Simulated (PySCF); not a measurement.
**Geometry relaxation of Si2H6O**

Si2H6O, computed with PBE0-D3(BJ)/def2-SVP geometry optimisation, gas phase (PySCF 2.14.0).

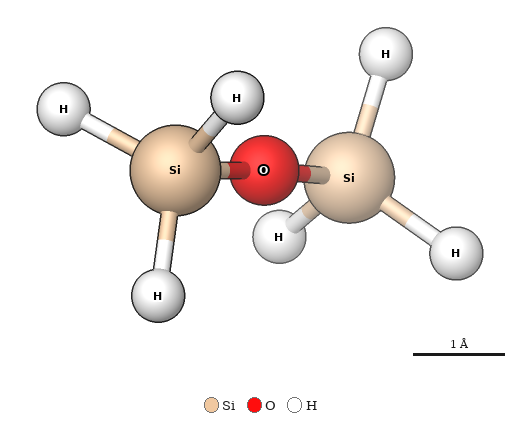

**Figure 1.** The structure as given in the input (ball-and-stick view, seen at a tilt).

Input
```
{"job": {"xc": "PBE0", "basis": "def2-SVP", "d3": "d3bj", "grid": 2, "kind": "geom", "shake": 0.01}, "charge": 0, "multiplicity": 1}
Si    -0.757524    -1.221651     0.762769
O     -0.024027     0.020951     0.019978
Si     0.756013     1.195075    -0.765477
H      0.210396    -2.296453     0.848350
H     -1.178349    -0.707796     2.064344
H     -1.933179    -1.532330    -0.077074
H      1.011854     0.722402    -2.121115
H      2.045631     1.413272    -0.041072
H     -0.086566     2.383383    -0.699252
```

The first line tells a small driver script what to run in PySCF; the rest is the geometry in Å.

Run on 1 CPU thread, shared host.

Launched with:
```bash
OMP_NUM_THREADS=1 python <driver script> task.json out
```

Output
```
step   0  E = -657.29315336  max force = 0.016688
step   1  E = -657.30000837  max force = 0.001312
step   2  E = -657.30004983  max force = 0.000432
step   3  E = -657.30005069  max force = 0.000151
optimisation converged
```

Trajectory as extended XYZ (Å, eV, eV/Å), 4 frames, from step=0 to step=3
```
9
Properties=species:S:1:pos:R:3:forces:R:3 step=0 energy=-17885.85772
Si   -0.7575   -1.2216    0.7628   -0.3945   0.5933  -0.3840
O    -0.0240    0.0209    0.0200   -0.0788  -0.1498   0.0911
Si    0.7560    1.1951   -0.7655    0.6709   0.0145   0.4915
H     0.2104   -2.2965    0.8484    0.3310  -0.8581   0.2046
H    -1.1784   -0.7078    2.0643   -0.2585  -0.1473   0.6932
H    -1.9332   -1.5323   -0.0771   -0.3010  -0.4434   0.0227
H     1.0118    0.7224   -2.1211    0.1635   0.0694  -0.7436
H     2.0456    1.4133   -0.0411    0.0860   0.2244  -0.1716
H    -0.0866    2.3834   -0.6993   -0.2186   0.6971  -0.2039
9
Properties=species:S:1:pos:R:3:forces:R:3 step=1 energy=-17886.04426
Si   -0.7829   -1.2274    0.7729   -0.0496   0.0674  -0.0465
O    -0.0160    0.0207    0.0166   -0.0127  -0.0163   0.0113
Si    0.7886    1.2232   -0.7709    0.0376   0.0040   0.0098
H     0.1391   -2.3907    0.9075    0.0420  -0.0248  -0.0039
H    -1.2308   -0.8039    2.1327    0.0163   0.0213  -0.0032
H    -1.9818   -1.6464   -0.0164    0.0419   0.0208   0.0009
H     1.0590    0.8258   -2.1843   -0.0220  -0.0267  -0.0035
H     2.0930    1.4999   -0.0966   -0.0221  -0.0269   0.0177
H    -0.0237    2.4756   -0.7701   -0.0313  -0.0190   0.0175
9
Properties=species:S:1:pos:R:3:forces:R:3 step=2 energy=-17886.04539
Si   -0.7823   -1.2246    0.7711   -0.0001   0.0222  -0.0088
O    -0.0155    0.0210    0.0159   -0.0072  -0.0151   0.0078
Si    0.7891    1.2219   -0.7703    0.0089   0.0047  -0.0018
H     0.1443   -2.3874    0.9047    0.0017  -0.0036   0.0026
H    -1.2270   -0.7946    2.1298    0.0031   0.0000   0.0015
H    -1.9772   -1.6399   -0.0220    0.0026  -0.0040  -0.0035
H     1.0538    0.8189   -2.1835   -0.0050  -0.0001  -0.0006
H     2.0906    1.4926   -0.0905   -0.0010  -0.0031   0.0019
H    -0.0315    2.4690   -0.7638   -0.0030  -0.0011   0.0008
9
Properties=species:S:1:pos:R:3:forces:R:3 step=3 energy=-17886.04541
Si   -0.7823   -1.2240    0.7708   -0.0002   0.0073  -0.0018
O    -0.0152    0.0209    0.0157   -0.0020  -0.0077   0.0023
Si    0.7893    1.2219   -0.7703    0.0027   0.0035  -0.0007
H     0.1443   -2.3871    0.9056   -0.0005  -0.0005   0.0020
H    -1.2267   -0.7935    2.1294    0.0002  -0.0006   0.0004
H    -1.9763   -1.6403   -0.0230    0.0014  -0.0026  -0.0015
H     1.0525    0.8191   -2.1838   -0.0022   0.0013  -0.0004
H     2.0909    1.4915   -0.0901    0.0000  -0.0011  -0.0005
H    -0.0321    2.4684   -0.7628    0.0005   0.0003   0.0002
```

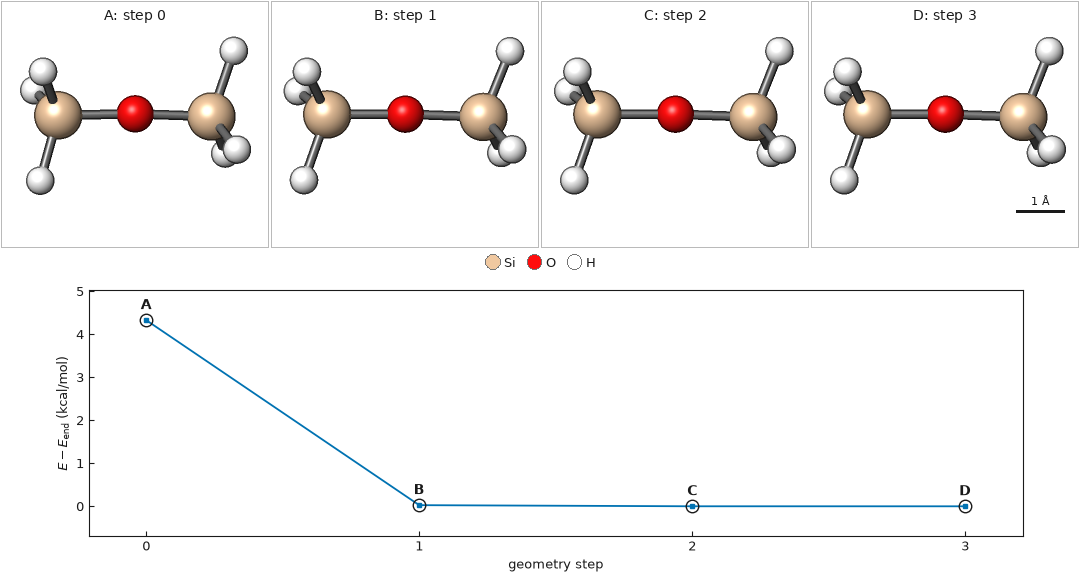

**Figure 2.** Frames of the relaxation (ball-and-stick view, seen at a tilt) above the curves, on which the letters mark them (steps are counted from 0).

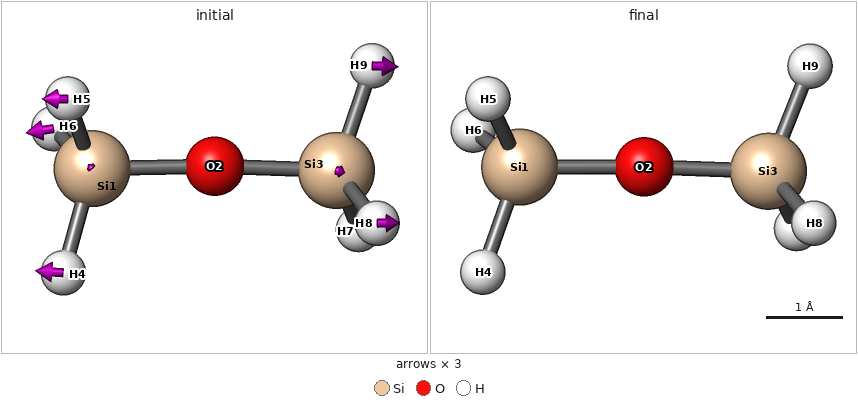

**Figure 3.** Before (left) and after (right) the relaxation, at one scale (ball-and-stick view, seen at a tilt). The pink arrows give the displacements, magnified 3 times. The largest moves after the best rigid fit, 0.13 Å, are those of H4 and H6. Largest moves by element: H 0.13 Å, Si 0.04 Å, O 0.01 Å. Among the contacts that change: Si1–H4 1.449 → 1.493 Å, O2–Si3 1.614 → 1.645 Å, Si1–H5 1.461 → 1.493 Å, Si1–O2 1.623 → 1.646 Å. Among the angles that change: O2–Si1–H6 105.1° → 109.9°, H4–Si1–H5 113.6° → 109.1°, O2–Si1–H5 105.6° → 109.8°. Over 3 geometry steps the energy falls by 4.33 kcal/mol. The largest force component goes from 0.86 to 0.0077 eV/Å. (Atoms are counted from 1 in the order of the input.)

Summary

```tsv
quantity	value
outcome	converged
total energy	−657.300051 hartree
dipole moment	0.03 D
point group	C2
wall time	18 s
peak memory	0.42 GiB
```

Hardware used: one thread of Arm Neoverse N1. The machine was shared with other jobs.
